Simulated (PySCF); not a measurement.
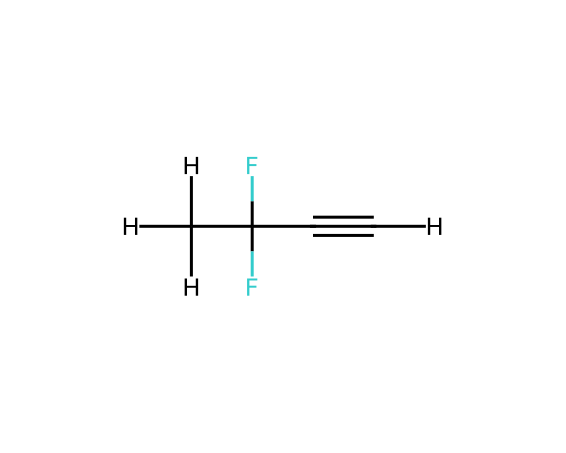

The geometry was computed by an optimisation with PBE0-D3(BJ)/def2-SVP. No frequency run is at hand to confirm it as a minimum. Level of theory: EOM-CCSD/aug-cc-pVDZ, gas phase (PySCF 2.14.0).

What does the calculation give?

The species is C₄H₄F₂ (`C#CC(C)(F)F`).
- T1 diagnostic: 0.013

The run may have ended in an electronic state that isn't the lowest.

The PySCF run behind this (10 atoms in its input) took 11 min of wall time on one thread (processor not recorded).
